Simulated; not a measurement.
# MoS2/WS2: band offsets and transmission through a thin layer

Is the second crystal in MoS2/WS2 a barrier for electrons, for holes, or both? The lead is MoS2 2H layers and the layer set into it WS2 2H layers, on a common net of side 3.17 Å (+0.0 % and +0.0 % against typed lattice constants near PBE's). Layer spacings come from each crystal relaxed along the normal on that net, and the joins take the mean spacing. The first steps treat the bulk crystals alone.

Main program and level: unnamed code; PBE+D3(BJ) DFT, plane waves, PAW files, in the first sound run; inputs show where later runs differ.

## 1. The structure

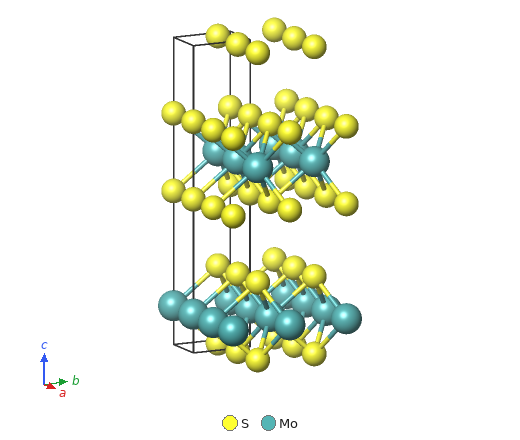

The cell as given, slightly off an axis (sulfur yellow, molybdenum teal). 3×2×1 cells are drawn. Bonds to atoms that aren't drawn are left out. Some periodic images of atoms are drawn too.

## 2. Relaxing along the normal, crystal MoS2 2H layers

The crystal is held to the common net and relaxed along the normal.

Input file input.yaml:

```yaml
crystal:
  lattice:
    - [3.17, 0.0, 0.0]
    - [-1.585, 2.74530053, 0.0]
    - [0.0, 0.0, 12.35]
  atoms:
    - { symbol: S, position: [0.3333333333, 0.6666666667, 0.0] }
    - { symbol: Mo, position: [0.0, 0.0, 0.1263157895] }
    - { symbol: S, position: [0.3333333333, 0.6666666667, 0.2526315789] }
    - { symbol: S, position: [0.0, 0.0, 0.5] }
    - { symbol: Mo, position: [0.3333333333, 0.6666666667, 0.6263157895] }
    - { symbol: S, position: [0.0, 0.0, 0.7526315789] }
kpoints:
  mp_grid: { grid: [8, 8, 2] }
scf:
  occupations: { method: fixed }
  max_iter: 120
hamiltonian:
  xc: pbe
  dispersion: d3bj
output: {}
relax:
  f_tol: 0.01
  max_steps: 40
  cell: { fix: [a, b, angles] }
```

The run is started by

```console
$ dft run input.yaml --threads 8 --pin off --max-ram 20480MiB --backend cpu --events-out ev --progress --plain --runs-dir out
```

Numbers of over 12 decimals in the logs are rounded to 6 here.

The program printed:

```text
Engine: dft, x86_64-unknown-linux-gnu
Pseudopotentials: kind: paw
Pseudopotential: S, paw, valence charge 6, recommended cutoff 420 eV (normal), S.paw
Pseudopotential: Mo, paw, valence charge 14, recommended cutoff 420 eV (normal), Mo.paw
Functional definition: PBE
  parameter kappa = 0.804
  parameter beta = 0.066725
  exchange = pbe_x(kappa = kappa, mu = beta*pi^2/3)
  correlation = pbe_c(beta = beta)
Crystal: 6 atoms, lattice volume = 107.477 Å³
Basis set: ecut = 420 eV, 2081 PW (Γ), exchange–correlation on 48×48×180 points (8 copies of the dense FFT grid, shifted against one another)
Bands: 32, of which v1, the nominal top of the filled ones, is band 26 counted from 1 (25 counted from 0)
Symmetry: 24 space group operations
Space group: P63/mmc (ITA 194), of the structure as read, at distance tolerance 4.8e-5 Å
k-points: 20 of 128
Non-local potential: S, projectors of the file, l = 0: 2, l = 1: 2, l = 2: 2
Non-local potential: Mo, projectors of the file, l = 0: 3, l = 1: 2, l = 2: 2, l = 3: 1
PAW form: soft (Blöchl's): semilocal exchange-correlation on the pseudo side does not see the compensation charge
PAW one-centre angular grid: S, 110 points (default); XC on 64 Gauss nodes
PAW one-centre angular grid: Mo, 590 points (default); XC on 64 Gauss nodes
Initial density: superposition of atomic densities (neutral atoms: chi_scale 0, normalization atom), corrected by the library's trained network
Initial wavefunctions: pseudopotential atomic-orbital guess
Functional: x = pbe(κ = 0.804, μ = 0.219515), c = pbe(β = 0.066725)
SCF iter   1: F=—  HF=-13528.065612 eV  |F-HF|=—  |Δ(HF+E_count)|=         —  Δρ=5.47e-3  dr2=7.29e-3  ethr=1.77e-3  ⟨swp⟩=5.0  Hψ=2331  notcnv=0  defer=61
preconditioner: auto → Resta (q_TF=auto, 2.417 Å⁻¹)  ε∞=8.7  [insulator: Δε(μ)=0.995 eV  Ē_g=7.768 eV  n_scr=26 (ndim 8)  ℏωp=21.5 eV  f_vac=0.017  ε∞_Penn≈8.7]
SCF iter   2: F=—  HF=-13528.074907 eV  |F-HF|=—  |Δ(HF+E_count)|=   9.30e-3  Δρ=3.13e-3  dr2=2.35e-3  ethr=1.40e-5  ⟨swp⟩=2.0  Hψ=1203  notcnv=0  defer=78
SCF iter   3: F=—  HF=-13528.079657 eV  |F-HF|=—  |Δ(HF+E_count)|=   4.75e-3  Δρ=3.15e-4  dr2=2.61e-4  ethr=4.53e-6  ⟨swp⟩=2.0  Hψ=971  notcnv=0  defer=78
SCF iter   4: F=—  HF=-13528.079638 eV  |F-HF|=—  |Δ(HF+E_count)|=   1.92e-5  Δρ=1.11e-4  dr2=8.60e-6  ethr=5.01e-7  ⟨swp⟩=2.0  Hψ=827  notcnv=0  defer=31
SCF iter   5: F=—  HF=-13528.079721 eV  |F-HF|=—  |Δ(HF+E_count)|=   8.36e-5  Δρ=5.06e-5  dr2=2.76e-6  ethr=1.65e-8  ⟨swp⟩=2.0  Hψ=897  notcnv=0  defer=28
SCF iter   6: F=-13528.079723 eV  HF=-13528.079723 eV  |F-HF|=1.28e-8  |Δ(HF+E_count)|=   1.91e-6  Δρ=8.43e-6  dr2=9.66e-8  ethr=1.92e-10  ⟨swp⟩=3.7  Hψ=2719  notcnv=0
SCF 1 converged in 6 iterations: F = -13528.079723 eV  dr2 = 9.66e-8
  greatest PAW one-centre occupation: 0.998 electrons in one spin orbital (limit 2), on the Mo atom at site 4 (counted from 0), in its partial waves of l = 0
relax step   1: F+E_penalty+E_count = -13528.07972329 eV  Δ(F+E_penalty+E_count) = +0.000e0 eV  max|allowed force component| = 3.589e-2 eV/Å  Δτ_max = 0.0000 Å  P = -1.515 GPa  Ω = 107.477 Å³  fix = [a, b, alpha, beta, gamma]  reactions: a -1.847, b -1.847 GPa  (6 SCF iters, dr2 threshold 1.00e-7 eV, accepted)
Crystal: 6 atoms, lattice volume = 103.858 Å³
Basis set: ecut = 420 eV, 2031 PW (Γ), exchange–correlation on 48×48×180 points (8 copies of the dense FFT grid, shifted against one another)
Initial density: handed on by an earlier stage of this run
Initial wavefunctions: those handed on with the density
iter 1 solved again at ethr=3.89e-5 eV; its pass at ethr=3.10e-3 eV (dr2=2.02e-2 eV) is discarded
SCF iter   1: F=—  HF=-13528.090754 eV  |F-HF|=—  |Δ(HF+E_count)|=         —  Δρ=4.84e-3  dr2=2.03e-2  ethr=3.89e-5  ⟨swp⟩=1.8  Hψ=3181  notcnv=0  defer=27
automatic band count: iteration 1 solves 30 bands in place of 32: the levels show a gap, and the empty bands left out lie too high to hold charge; the band table lists the bands solved (type scf.n_extra_bands for more)
preconditioner: auto → Resta (q_TF=auto, 2.431 Å⁻¹)  ε∞=9.5  [insulator: Δε(μ)=0.789 eV  Ē_g=7.505 eV  n_scr=26 (ndim 8)  ℏωp=21.9 eV  f_vac=0.005  ε∞_Penn≈9.5]
SCF iter   2: F=—  HF=-13528.087614 eV  |F-HF|=—  |Δ(HF+E_count)|=   3.14e-3  Δρ=2.45e-3  dr2=5.23e-3  ethr=3.89e-5  ⟨swp⟩=2.2  Hψ=874  notcnv=0  defer=38
SCF iter   3: F=—  HF=-13528.087070 eV  |F-HF|=—  |Δ(HF+E_count)|=   5.43e-4  Δρ=1.26e-3  dr2=1.43e-3  ethr=1.01e-5  ⟨swp⟩=2.5  Hψ=842  notcnv=0  defer=39
SCF iter   4: F=—  HF=-13528.087064 eV  |F-HF|=—  |Δ(HF+E_count)|=   5.90e-6  Δρ=2.23e-4  dr2=9.49e-5  ethr=2.74e-6  ⟨swp⟩=2.1  Hψ=861  notcnv=0  defer=33
SCF iter   5: F=—  HF=-13528.087128 eV  |F-HF|=—  |Δ(HF+E_count)|=   6.35e-5  Δρ=5.86e-5  dr2=8.47e-6  ethr=1.82e-7  ⟨swp⟩=2.0  Hψ=883  notcnv=0  defer=9
SCF iter   6: F=-13528.087134 eV  HF=-13528.087134 eV  |F-HF|=1.78e-7  |Δ(HF+E_count)|=   5.88e-6  Δρ=8.15e-6  dr2=5.80e-8  ethr=1.15e-9  ⟨swp⟩=3.9  Hψ=2558  notcnv=0
SCF 2 converged in 6 iterations: F = -13528.087134 eV  dr2 = 5.80e-8
relax step   2: F+E_penalty+E_count = -13528.08713377 eV  Δ(F+E_penalty+E_count) = -7.410e-3 eV  max|allowed force component| = 6.734e-2 eV/Å  Δτ_max = 0.0548 Å  P = -1.224 GPa  Ω = 103.858 Å³  energy of the carried Pulay correction = +4.167e-4 eV  fix = [a, b, alpha, beta, gamma]  reactions: a -1.914, b -1.914 GPa  (6 SCF iters, dr2 threshold 6.00e-7 eV, accepted)
Crystal: 6 atoms, lattice volume = 105.203 Å³
Basis set: ecut = 420 eV, 2045 PW (Γ), exchange–correlation on 48×48×180 points (8 copies of the dense FFT grid, shifted against one another)
iter 1 solved again at ethr=6.60e-6 eV; its pass at ethr=3.10e-3 eV (dr2=3.43e-3 eV) is discarded
SCF iter   1: F=—  HF=-13528.090334 eV  |F-HF|=—  |Δ(HF+E_count)|=         —  Δρ=1.99e-3  dr2=3.61e-3  ethr=6.60e-6  ⟨swp⟩=2.5  Hψ=3138  notcnv=0  defer=40
automatic band count: iteration 1 solves 30 bands in place of 32: the levels show a gap, and the empty bands left out lie too high to hold charge; the band table lists the bands solved (type scf.n_extra_bands for more)
preconditioner: auto → Resta (q_TF=auto, 2.426 Å⁻¹)  ε∞=9.4  [insulator: Δε(μ)=0.879 eV  Ē_g=7.478 eV  n_scr=26 (ndim 8)  ℏωp=21.7 eV  f_vac=0.013  ε∞_Penn≈9.4]
SCF iter   2: F=—  HF=-13528.089779 eV  |F-HF|=—  |Δ(HF+E_count)|=   5.55e-4  Δρ=9.96e-4  dr2=9.01e-4  ethr=6.60e-6  ⟨swp⟩=2.1  Hψ=873  notcnv=0  defer=39
SCF iter   3: F=—  HF=-13528.089690 eV  |F-HF|=—  |Δ(HF+E_count)|=   8.92e-5  Δρ=5.13e-4  dr2=2.43e-4  ethr=1.73e-6  ⟨swp⟩=2.5  Hψ=835  notcnv=0  defer=10
SCF iter   4: F=—  HF=-13528.089752 eV  |F-HF|=—  |Δ(HF+E_count)|=   6.24e-5  Δρ=9.28e-5  dr2=1.62e-5  ethr=4.68e-7  ⟨swp⟩=2.2  Hψ=931  notcnv=0  defer=2
SCF iter   5: F=—  HF=-13528.089763 eV  |F-HF|=—  |Δ(HF+E_count)|=   1.10e-5  Δρ=2.60e-5  dr2=1.94e-6  ethr=3.11e-8  ⟨swp⟩=2.0  Hψ=917  notcnv=0  defer=2
SCF iter   6: F=-13528.089764 eV  HF=-13528.089764 eV  |F-HF|=3.33e-8  |Δ(HF+E_count)|=   1.11e-6  Δρ=3.72e-6  dr2=1.36e-8  ethr=5.45e-10  ⟨swp⟩=3.2  Hψ=2478  notcnv=0
SCF 3 converged in 6 iterations: F = -13528.089764 eV  dr2 = 1.36e-8
relax step   3: F+E_penalty+E_count = -13528.08976433 eV  Δ(F+E_penalty+E_count) = -2.631e-3 eV  max|allowed force component| = 2.267e-2 eV/Å  Δτ_max = 0.0231 Å  P = -1.150 GPa  Ω = 105.203 Å³  energy of the carried Pulay correction = +2.602e-4 eV  fix = [a, b, alpha, beta, gamma]  reactions: a -1.759, b -1.759 GPa  (6 SCF iters, dr2 threshold 2.83e-7 eV, accepted)
[...]
relax step   4: F+E_penalty+E_count = -13528.08992715 eV  Δ(F+E_penalty+E_count) = -1.628e-4 eV  max|allowed force component| = 9.552e-4 eV/Å  Δτ_max = 0.0039 Å  P = -1.207 GPa  Ω = 104.999 Å³  energy of the carried Pulay correction = +2.838e-4 eV  fix = [a, b, alpha, beta, gamma]  reactions: a -1.809, b -1.809 GPa  (6 SCF iters, dr2 threshold 3.21e-8 eV, accepted)
Basis set: ecut = 420 eV, 2045 PW (Γ), exchange–correlation on 48×48×162 points (8 copies of the dense FFT grid, shifted against one another)
Initial wavefunctions: pseudopotential atomic-orbital guess (no wavefunctions were taken with the density)
iter 1 solved again at ethr=1.13e-7 eV; its pass at ethr=3.10e-3 eV (dr2=5.88e-5 eV) is discarded
SCF iter   1: F=—  HF=-13528.089631 eV  |F-HF|=—  |Δ(HF+E_count)|=         —  Δρ=3.92e-5  dr2=2.25e-7  ethr=1.13e-7  ⟨swp⟩=3.4  Hψ=4165  notcnv=0  defer=77
preconditioner: auto → Resta (q_TF=auto, 2.427 Å⁻¹)  ε∞=8.8  [insulator: Δε(μ)=0.863 eV  Ē_g=7.785 eV  n_scr=26 (ndim 8)  ℏωp=21.7 eV  f_vac=0.010  ε∞_Penn≈8.8]
SCF iter   2: F=—  HF=-13528.089638 eV  |F-HF|=—  |Δ(HF+E_count)|=   6.25e-6  Δρ=2.02e-5  dr2=5.60e-8  ethr=4.33e-10  ⟨swp⟩=2.3  Hψ=1085  notcnv=0  defer=58
SCF iter   3: F=—  HF=-13528.089638 eV  |F-HF|=—  |Δ(HF+E_count)|=   5.71e-8  Δρ=1.29e-6  dr2=5.07e-10  ethr=1.08e-10  ⟨swp⟩=2.3  Hψ=1117  notcnv=0  defer=58
SCF iter   4: F=-13528.089638 eV  HF=-13528.089638 eV  |F-HF|=2.91e-11  |Δ(HF+E_count)|=  3.77e-10  Δρ=2.93e-7  dr2=3.21e-11  ethr=1.00e-12  ⟨swp⟩=5.0  Hψ=2443  notcnv=0
SCF 5 converged in 4 iterations: F = -13528.089638 eV  dr2 = 3.21e-11
relax step   5: F+E_penalty+E_count = -13528.08963758 eV  Δ(F+E_penalty+E_count) = +2.896e-4 eV  max|allowed force component| = 9.888e-4 eV/Å  Δτ_max = 0.0000 Å  P = -1.206 GPa  Ω = 104.999 Å³  fix = [a, b, alpha, beta, gamma]  reactions: a -1.809, b -1.809 GPa  stress off target by 7.91e-4 GPa on what of the cell is left free  SCF on the basis re-selected at this cell (its energy is not comparable with the rows above)  (4 SCF iters)
basis re-selected at this cell: Δ(F+E_penalty+E_count) = +2.896e-4 eV, ΔP = +0.000 GPa vs the last step (what re-selecting the basis moved, of the pressure what is left beyond the Pulay correction that the steps carried, after the strain that the cell walked since its last selection, with what the two solves' SCF thresholds leave and, on support functions, any second-order correction that the steps lacked; it is no measure of the basis error at this ecutwfc). The dense FFT grid was sized anew with the basis: this SCF ran on 24×24×81 points, the steps before it on 24×24×90, so part of this shift can come from that change (see relax.cell in the input reference). [rest of the remark cut]
SCF converged after 4 iterations
Free energy (F): -13528.089638 eV
Harris-Foulkes:  -13528.089638 eV  (|F-HF|=2.91e-11)
Internal energy: -13528.089638 eV  (E = F + TS)
E sigma→0 (E₀):  -13528.089638 eV
Fermi energy:    11.340522 eV
--- Per-component energies (eV) ---
  E_band       = -295.488268
  E_kinetic    = 1313.034213
  E_local      = -3765.803589  (includes V_loc(G=0)·N_el)
  E_nonlocal   = 398.473247
  E_hartree    = 1438.141134
  E_xc         = -757.512779
  E_vxc        = -810.726253  (∫ρ·V_xc dr)
  E_paw        = -8803.111810  (= ΣΔE_a)
  E_vpaw       = -306.748107  (= ΣTr[D̂ρ^β])
  E_aug_tail   = 0.000083  (compensation charges beyond the density's cutoff)
  E_ewald      = -3348.714099
  E_disp       = -2.596036  (pairwise vdW)
  E_smearing   = -0.000000  (= −TS)
  E_closure    = 0.000000  (closes the sum)
  Σ components = -13528.089638   (vs F -13528.089638, Δ=0.00e0)
--- Forces (eV/Å), atoms counted from 1 ---
  atom   1  S      0.00000000    -0.00000000    -0.00098882
  atom   2  Mo    -0.00000000     0.00000000     0.00000000
  atom   3  S     -0.00000000     0.00000000     0.00098882
  atom   4  S      0.00000000    -0.00000000    -0.00098882
  atom   5  Mo     0.00000000    -0.00000000     0.00000000
  atom   6  S     -0.00000000    -0.00000000     0.00098882
  max |Σ_I F_I| component: 3.01e-17 eV/Å
--- Stress (GPa, compression-positive) ---
       -1.808922       0.000000       0.000000
        0.000000      -1.808922      -0.000000
        0.000000      -0.000000      -0.000791
  P = ⅓ Tr σ = -1.2062 GPa (-12.062 kbar)
--- Relaxed structure (4 steps of the walk, 4 accepted, 1 SCFs on fresh bases) ---
  F+E_penalty+E_count = -13528.08963758 eV   max|allowed force component| = 9.888e-4 eV/Å   (the final SCF, on the basis selected at the relaxed cell)
  cell:  # Å, volume = 104.9990 Å³
    - [3.170000, 0, 0.0]
    - [-1.585000, 2.745301, 0.0]
    - [0.0, 0.0, 12.065236]
  atoms:
    - { symbol: S, position: [0.333333, 0.666667, -0.00288638] }
    - { symbol: Mo, position: [9.251858539620011e-18, -5.088522196306345e-17, 0.126316] }
    - { symbol: S, position: [0.333333, 0.666667, 0.255518] }
    - { symbol: S, position: [9.251858539620048e-18, -5.088522196306336e-17, 0.497114] }
    - { symbol: Mo, position: [0.333333, 0.666667, 0.626316] }
    - { symbol: S, position: [9.251858539620048e-18, -5.088522196306336e-17, 0.755518] }
```

The job ended after 3.5 s (8 threads of Intel Xeon at 2.70GHz, shared host; peak memory 0.57 GiB).

The steps of the relaxation:

```
step  energy less that of the first step (eV)  largest force component (eV/Å)  pressure (GPa)  volume (Å³)
   1                                   0.0000                          0.0359           -1.52       107.48
   2                                  -0.0074                          0.0673           -1.22       103.86
   3                                  -0.0100                          0.0227           -1.15       105.20
   4                                  -0.0102                          0.0010           -1.21       105.00
  5*                                  -0.0099                          0.0010           -1.21       105.00
```

Relaxation steps marked * repeat the geometry before them on a plane-wave basis chosen anew for their cell, so energy and pressure can jump there.

The run keeps the 24 symmetry operations that it works with, so distortions that break them were not tested.

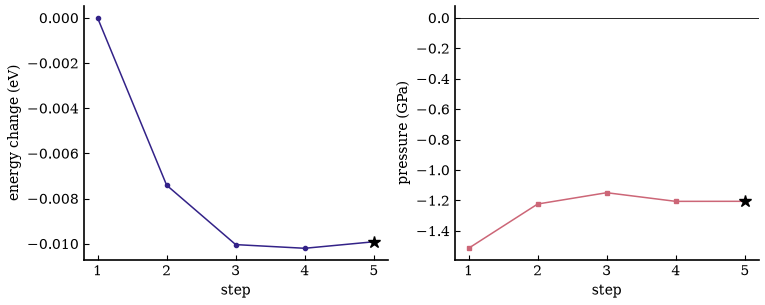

Energy and pressure along the relaxation. Stars mark steps on a basis chosen anew.

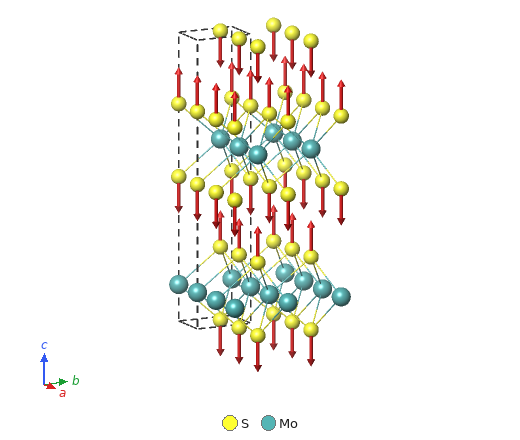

Displacements in the relaxation, exaggerated, measured against the changing cell; the longest in the cell stands for 0.03 Å. Bonds to atoms that aren't drawn are left out. 3×2×1 cells are drawn. Some periodic images of atoms are drawn too.

```
conventional cell, symmetrised  before   after  change
                         a (Å)   3.170   3.170  +0.0 %
                         b (Å)   3.170   3.170  +0.0 %
                         c (Å)  12.350  12.065  -2.3 %
              volume (Å³/atom)   17.91   17.50  -2.3 %
```

The atoms that moved most (Å, as changes of fractional coordinates times the final cell):

```
atom     dx     dy      dz  length
  S4  0.000  0.000  -0.035   0.035
  S1  0.000  0.000  -0.035   0.035
  S3  0.000  0.000   0.035   0.035
  S6  0.000  0.000   0.035   0.035
```

The relaxed structure:

```cif
data_structure
_symmetry_space_group_name_H-M 'P 1'
_symmetry_Int_Tables_number 1
_cell_length_a 3.1700
_cell_length_b 3.1700
_cell_length_c 12.0652
_cell_angle_alpha 90.000
_cell_angle_beta 90.000
_cell_angle_gamma 120.000
_cell_volume 105.00
loop_
_atom_site_label
_atom_site_type_symbol
_atom_site_fract_x
_atom_site_fract_y
_atom_site_fract_z
_atom_site_occupancy
S1 S 0.33333 0.66667 0.99711 1
Mo2 Mo 0.00000 0.00000 0.12632 1
S3 S 0.33333 0.66667 0.25552 1
S4 S 0.00000 0.00000 0.49711 1
Mo5 Mo 0.33333 0.66667 0.62632 1
S6 S 0.00000 0.00000 0.75552 1
```

Numbers from this step:

| Property | Result |
| --- | --- |
| free energy | -13528.0896 eV |
| Fermi energy | 11.34 eV |
| pressure | -1.206 GPa |

The relaxation ends with a largest force component of 9.9e-4 eV/Å.

## 3. Band edges, crystal MoS2 2H layers

This step: PBE DFT, plane waves, PAW files.

The band edges of this cell are searched, off the mesh as well.

Input file input.yaml:

```yaml
crystal:
  lattice:
    - [3.17, 0.0, 0.0]
    - [-1.585, 2.74530053, 0.0]
    - [0.0, 0.0, 12.0652360428]
  atoms:
    - { symbol: S, position: [0.3333333333, 0.6666666667, -0.0028863764] }
    - { symbol: Mo, position: [0.0, 0.0, 0.1263157895] }
    - { symbol: S, position: [0.3333333333, 0.6666666667, 0.2555179554] }
    - { symbol: S, position: [0.0, 0.0, 0.4971136236] }
    - { symbol: Mo, position: [0.3333333333, 0.6666666667, 0.6263157895] }
    - { symbol: S, position: [0.0, 0.0, 0.7555179554] }
kpoints:
  mp_grid: { grid: [12, 12, 2] }
  band_path: { path: [VBM, CBM], npoints: 24 }
scf:
  occupations: { method: fixed }
  max_iter: 120
hamiltonian:
  xc: pbe
output:
  eigenvalues: true
checkpoint:
  write: MoS2.run
  compress: false
  write_wavefunctions: false
```

The program printed:

```text
[...]
Crystal: 6 atoms, lattice volume = 104.999 Å³
Basis set: ecut = 420 eV, 2045 PW (Γ)
Bands: 32, of which v1, the nominal top of the filled ones, is band 26 counted from 1 (25 counted from 0)
Symmetry: 24 space group operations
[...]
k-points: 38 of 288
[...]
SCF iter   1: F=—  HF=-13525.480636 eV  |F-HF|=—  |Δ(HF+E_count)|=         —  Δρ=5.58e-3  dr2=8.92e-3  ethr=1.77e-3  ⟨swp⟩=5.0  Hψ=4416  notcnv=0  defer=119
[...]
SCF iter   6: F=-13525.493977 eV  HF=-13525.493977 eV  |F-HF|=4.64e-8  |Δ(HF+E_count)|=   1.32e-6  Δρ=8.90e-6  dr2=7.95e-8  ethr=1.92e-10  ⟨swp⟩=7.7  Hψ=5130  notcnv=0
SCF 1 converged in 6 iterations: F = -13525.493977 eV  dr2 = 7.95e-8
[...]
NSCF: frozen V_eff on 28 k-points
[...]
SCF converged after 6 iterations
Free energy (F): -13525.493977 eV
[...]
Internal energy: -13525.493977 eV  (E = F + TS)
E sigma→0 (E₀):  -13525.493977 eV
Fermi energy:    11.340588 eV
[...]
--- Band table (eV; the first three rows and the last of 38) ---
  k-point 0: bands = [... 22 lower, 9.0821, 10.0997, 10.2522, 11.3406, 13.3239, 13.3239, 13.3582, 13.3582, ... 2 higher]
  k-point 1: bands = [... 22 lower, 9.0509, 9.0509, 11.0854, 11.0854, 13.3277, 13.3277, 13.3277, 13.3277, ... 2 higher]
  k-point 2: bands = [... 22 lower, 9.1679, 10.1101, 10.3415, 11.1027, 13.2164, 13.2608, 13.3479, 13.3494, ... 2 higher]
  k-point 37: bands = [... 22 lower, 8.3772, 8.3772, 10.5254, 10.5254, 12.2648, 12.2648, 13.5459, 13.5459, ... 2 higher]
```

Run time: 3 s. Hardware: 8 threads; peak memory 0.55 GiB.

This step gave:

```yaml
free_energy: -13525.4940 eV
gap_on_the_k_mesh: 0.7700 eV
gap_on_path: 0.7568 eV, by band count; negative where bands overlap
edge_places_on_path: 0, 0.7020 1/A along the path
```

Electronic bands along the path, in eV, zero at the Fermi level (highest filled level under fixed occupations); v1 is the highest filled band, c1 the lowest empty one:

```
point     v4     v3     v2     v1    c1    c2    c3    c4
  VBM  -2.26  -1.24  -1.09   0.00  1.98  1.98  2.02  2.02
  CBM  -1.89  -1.80  -1.62  -1.57  0.76  1.58  1.63  1.72
```

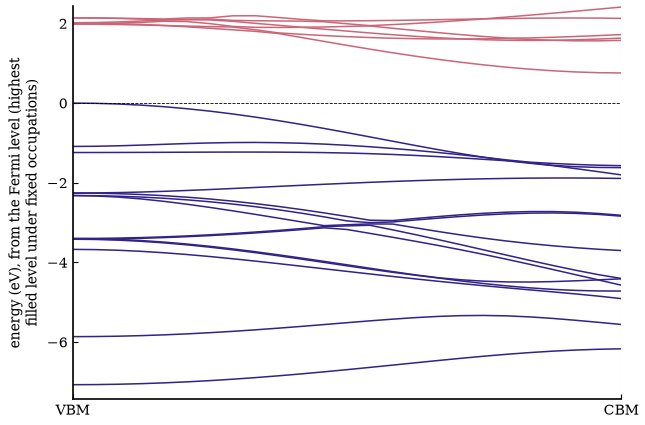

Electronic bands along the path; lines of filled and empty bands in two colours.

The searched edges give 0.757 eV, against 0.770 eV on the mesh.

[end of part 1 of 5]

[Logs are printed without paths, hosts, clocks, repeated set-up lines and the standing remarks that a program may print on its own settings, such as how far it seeks lower states.]

[Hosts, paths, dates, database ids (printed as entryN), source tags and the programs' standing remarks are cut or masked in the printed files.]
